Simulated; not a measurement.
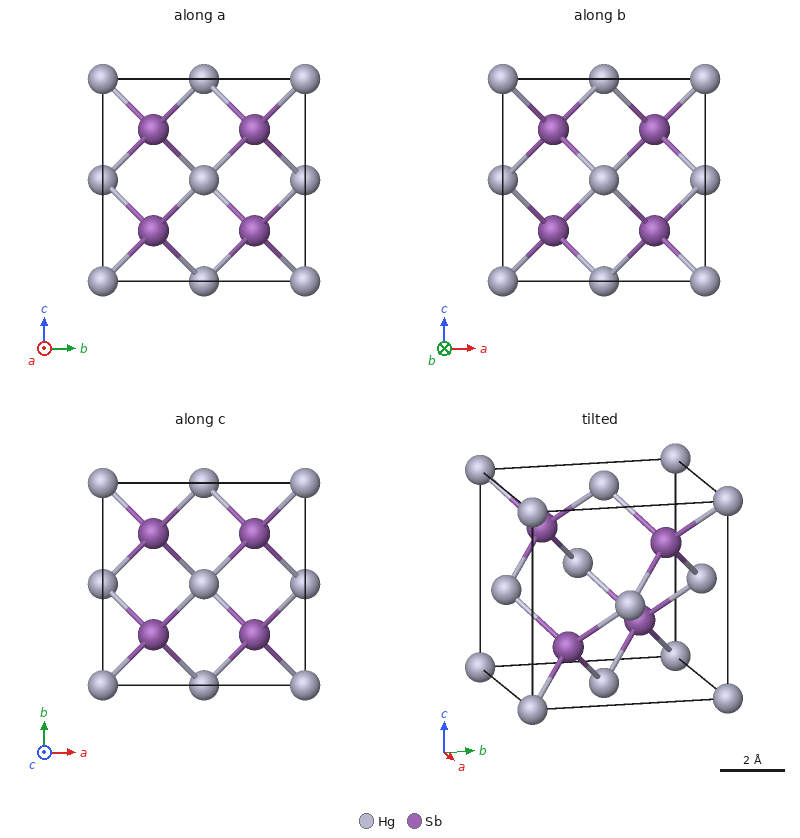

Figure: ball-and-stick view along the a axis, along the b axis, along the c axis and slightly off an axis. Atoms at the boundary of the conventional unit cell (the box) are drawn once for each face, edge or corner they touch.

Lattice parameters: a = 6.403 Å, b = 6.403 Å, c = 6.403 Å, α = 90.00°, β = 90.00°, γ = 90.00°. Put a along x and b in the xy plane.

Question: Give the atomic positions as a POSCAR file.

Answer:
```
Hg Sb
1.0
     6.403    0.000    0.000
     0.000    6.403    0.000
     0.000    0.000    6.403
Hg Sb
4 4
Direct
  0.0000 0.0000 0.0000
  0.0000 0.5000 0.5000
  0.5000 0.0000 0.5000
  0.5000 0.5000 0.0000
  0.2500 0.2500 0.7500
  0.2500 0.7500 0.2500
  0.7500 0.2500 0.2500
  0.7500 0.7500 0.7500
```

The model was built from a structure type filled with these elements by a generator (whether the compound takes this form wasn't checked). The cell was then set to another volume. The program was used for an electronic-structure calculation on it.

Cost: the PBEsol single point behind this (2 atoms in its input) took 2.8 s of wall time on 4 threads (processor not recorded). The program was a development build.
